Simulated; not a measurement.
A series of calculations on O

## 1. Relaxation

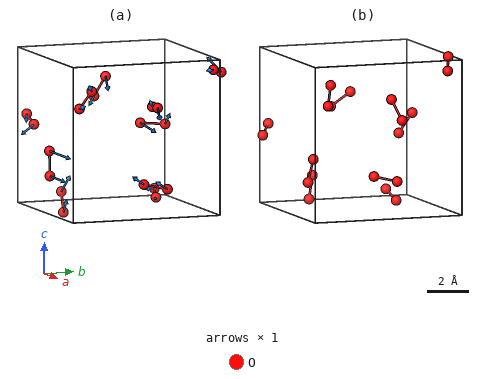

The structure of an amorphous cell of composition O before (left) and after (right) a relaxation, at one scale. The blue arrows give the displacements, at their true length.

A ball-and-stick model of the cell of the calculation, seen slightly off an axis.

The cell holds 10 O2. The run prepares the start of a later molecular dynamics calculation, from a guessed geometry.

All numbers below come from DFT PBE-D3(BJ), scalar-relativistic, plane waves, PAW.

Input
```yaml
accuracy: low
crystal:
  lattice:
    - [7.77498, 0.0, 0.0]
    - [0.0, 7.77498, 0.0]
    - [0.0, 0.0, 7.77498]
  atoms:
    - { symbol: O, position: [0.491375, 0.0302624, 0.394846], spin: 1.0 }
    - { symbol: O, position: [0.4998089, 0.0305073, 0.2348162], spin: 1.0 }
    - { symbol: O, position: [0.5268285, 0.7416775, 0.065783], spin: 1.0 }
    - { symbol: O, position: [0.3772557, 0.786871, 0.1013672], spin: 1.0 }
    - { symbol: O, position: [1.0580437, 0.5533439, 0.7204787], spin: 1.0 }
    - { symbol: O, position: [0.9001289, 0.5769509, 0.7068281], spin: 1.0 }
    - { symbol: O, position: [0.3914468, 0.4495771, 0.8418629], spin: 1.0 }
    - { symbol: O, position: [0.3214534, 0.397437, 0.7074641], spin: 1.0 }
    - { symbol: O, position: [0.6393656, 0.2627432, 0.7855133], spin: 1.0 }
    - { symbol: O, position: [0.7049719, 0.1545247, 0.6872013], spin: 1.0 }
    - { symbol: O, position: [1.0291412, 0.9443643, 0.942554], spin: 1.0 }
    - { symbol: O, position: [0.9077597, 1.0426712, 0.9067355], spin: 1.0 }
    - { symbol: O, position: [0.0582315, 0.0387428, 0.5762836], spin: 1.0 }
    - { symbol: O, position: [0.2111813, 0.0305677, 0.5291644], spin: 1.0 }
    - { symbol: O, position: [0.8685169, 0.5319249, 0.2036403], spin: 1.0 }
    - { symbol: O, position: [0.8803243, 0.6875032, 0.1670799], spin: 1.0 }
    - { symbol: O, position: [0.1793595, 0.2426014, -0.0517694], spin: 1.0 }
    - { symbol: O, position: [0.0744468, 0.2684529, 0.0665765], spin: 1.0 }
    - { symbol: O, position: [0.6045495, 0.7748622, 0.5465971], spin: 1.0 }
    - { symbol: O, position: [0.5714107, 0.6184468, 0.5574012], spin: 1.0 }
magnetization:
  spin_polarized: true
basis:
  ecutwfc: 420.0
kpoints:
  mp_grid: { grid: [1, 1, 1] }
hamiltonian:
  xc: pbe
  dispersion: d3bj
scf:
  occupations: { method: fermi_dirac, width: 0.02 }
  lower_state_search: "off"
relax:
  f_tol: 0.3
  max_steps: 15
  adjacent_minimum: "off"
output:
  write_density: true
  write_potential: true
  elf: true
  volumetric_format: npy
```

Run as
```bash
dft run input.yaml --threads 1 --pin off --max-ram 3072MiB --backend cpu --events-out ev --progress --plain --runs-dir out
```

**Describe what moved and what it gained.**

O1 moves most: 1.17 Å along [2 3 −1]. The cell doesn't change. Near-neighbour distances that change, for instance: O11–O12 1.246 → 1.218 Å. The energy falls by 88.1 meV per atom in 11 accepted moves (15 points after the start). The largest force component goes from 2.2 to 0.046 eV/Å. The line search rejected the trial step at point 11 of the run, counted from 0. 3 steps only repeated the SCF at the same geometry. The forces were under the threshold at step 6 (counted from 0), but the run went on from there.

Limits of the set-up: the program's low-accuracy preset was used; the periodic images lie only 7.8 Å apart, so the values are limited by the cell's size.

## 2. Dynamics

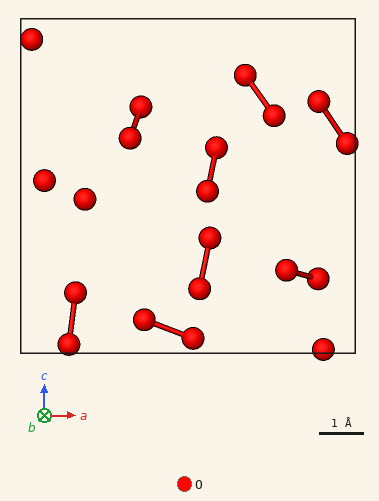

Starting frame of a dynamics run of a periodic cell with 10 O2 at 1.131 g/cm³. A ball-and-stick model of the simulation cell, seen along the b axis.

The calculation used DFT PBE-D3(BJ), scalar-relativistic, plane waves, PAW.

Input file:
```yaml
accuracy: low
crystal:
  lattice:
    - [7.77498, 0.0, 0.0]
    - [0.0, 7.77498, 0.0]
    - [0.0, 0.0, 7.77498]
  atoms:
    - { symbol: O, position: [0.56514621, 0.15136261, 0.34474544], spin: 0.56 }
    - { symbol: O, position: [0.53440472, 0.12724952, 0.19296959], spin: 0.56 }
    - { symbol: O, position: [0.51472919, 0.73408825, 0.04477483], spin: 0.56 }
    - { symbol: O, position: [0.36902303, 0.71887992, 0.10037894], spin: 0.56 }
    - { symbol: O, position: [0.97549993, 0.60109599, 0.627158], spin: 0.56 }
    - { symbol: O, position: [0.89084099, 0.56103553, 0.75276449], spin: 0.56 }
    - { symbol: O, position: [0.35887721, 0.48121404, 0.73670757], spin: 0.56 }
    - { symbol: O, position: [0.32660509, 0.35971296, 0.64325563], spin: 0.56 }
    - { symbol: O, position: [0.67095746, 0.22968819, 0.83147538], spin: 0.56 }
    - { symbol: O, position: [0.75714515, 0.18015929, 0.71035483], spin: 0.56 }
    - { symbol: O, position: [1.03268299, 0.88995843, 0.93853575], spin: 0.56 }
    - { symbol: O, position: [0.9043759, 0.94209385, 1.01169339], spin: 0.56 }
    - { symbol: O, position: [0.07065594, 0.03093094, 0.51638468], spin: 0.56 }
    - { symbol: O, position: [0.19155984, -0.05174109, 0.46068576], spin: 0.56 }
    - { symbol: O, position: [0.79442766, 0.47806513, 0.24845066], spin: 0.56 }
    - { symbol: O, position: [0.88874377, 0.60044559, 0.22270008], spin: 0.56 }
    - { symbol: O, position: [0.14365215, 0.28093374, 0.02667706], spin: 0.56 }
    - { symbol: O, position: [0.16348349, 0.29611683, 0.18134314], spin: 0.56 }
    - { symbol: O, position: [0.58479969, 0.81769437, 0.61486901], spin: 0.56 }
    - { symbol: O, position: [0.5579894, 0.73504829, 0.48449968], spin: 0.55 }
magnetization:
  spin_polarized: true
basis:
  ecutwfc: 420.0
kpoints:
  mp_grid: { grid: [1, 1, 1] }
hamiltonian:
  xc: pbe
  dispersion: d3bj
scf:
  occupations: { method: fermi_dirac, width: 0.02 }
  lower_state_search: "off"
md:
  timestep: 1
  n_steps: 140
  ensemble: nvt_langevin
  temperature: 250.0
  initial_velocities: maxwell_boltzmann
  seed: 69653
  friction: 0.02
```

Command:
```bash
dft run input.yaml --threads 1 --pin off --max-ram 3072MiB --backend cpu --events-out ev --progress --plain --runs-dir out
```

### Predict how the run goes.

The mean temperature in the second half is 216 K (standard deviation 25 K). The potential energy in the second half lies on average 11.2 meV per atom above the first frame. In the second half of the run the atoms are, in the root-mean-square, this far from where they began (common drift taken out): O 0.42 Å. The heavy atoms stay within a fraction of a molecule's size of their starting places; so short a run doesn't tell a liquid from a solid.

Along the run (each row but the first and the last is the mean over the interval that it begins):

```
time (fs)  potential energy (meV/atom)  T (K)
      0.0                          0.0    238
     23.0                          6.8    267
     46.0                          9.0    245
     69.0                         10.5    225
     92.0                         10.5    208
    115.0                         11.9    224
    138.0                         15.2    172
```

The paths of the atoms:

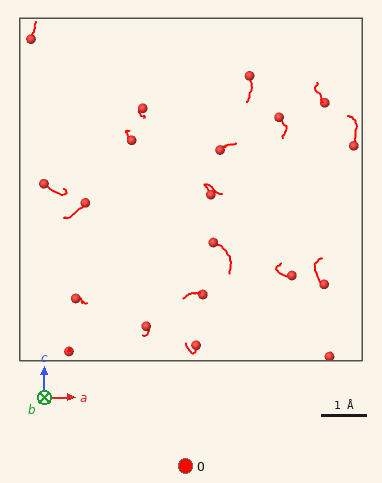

Limits of the set-up: the program's low-accuracy preset was used; the periodic images lie only 7.8 Å apart, so the values are limited by the cell's size.

## 3. Energy conservation

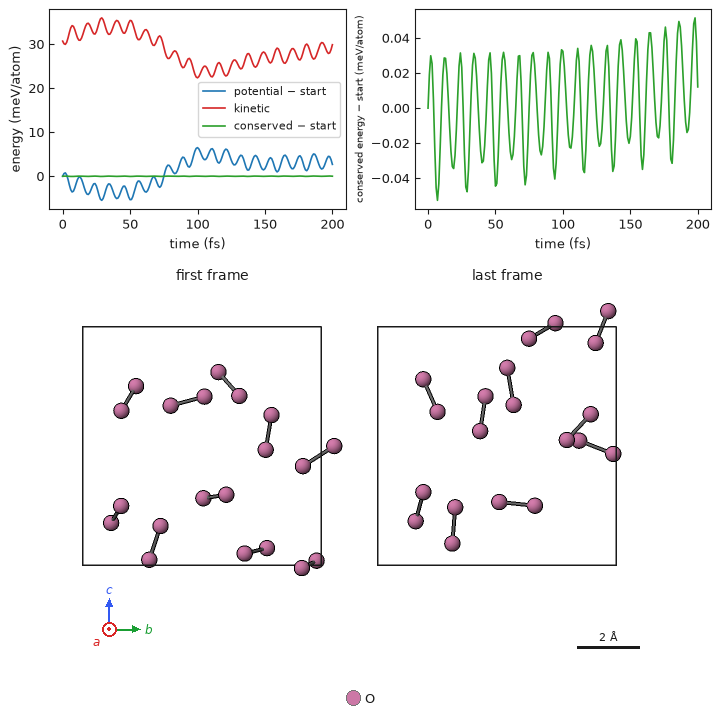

First-principles dynamics of a periodic cell with 10 O2 at 1.131 g/cm³, 200 fs long. It starts from the last geometry of an earlier run, with fresh velocities. A ball-and-stick model of the simulation cell, seen along the a axis.

Theory: DFT PBE-D3(BJ), scalar-relativistic, plane waves, PAW. Set-up: plane-wave cutoff 420 eV; k-point mesh 1 × 1 × 1; Fermi-Dirac smearing 0.02 eV; spin collinear; low-accuracy preset; Nosé-Hoover thermostat (NVT); set temperature 250 K; time step 1 fs; thermostat time 100.0 fs.

### Check the integration.

The conserved quantity stays between −0.053 and 0.052 meV per atom of its start. A straight-line fit has a slope that amounts to +0.022 meV per atom over 200 fs (under 0.1 % of the mean kinetic energy), and the ripple about it is 0.7 % of the kinetic energy's fluctuation. With a drift under 2 % and a ripple under 7 %, the integration is accurate. The mean temperature in the second half is 216 K (standard deviation 17 K). The potential energy in the second half lies on average 3.6 meV per atom above the first frame.

Limits of the set-up: the program's low-accuracy preset was used; the periodic images lie only 7.8 Å apart, so the values are limited by the cell's size.

Wall times with 20 atoms in the input: PBE-D3(BJ) relaxation, 3.1 min; PBE-D3(BJ) dynamics run (2 runs), 28 to 41 min each. They ran on one thread of Arm Neoverse N1. Each time covers all that its run computed. The hosts were shared, and the program was a development build.
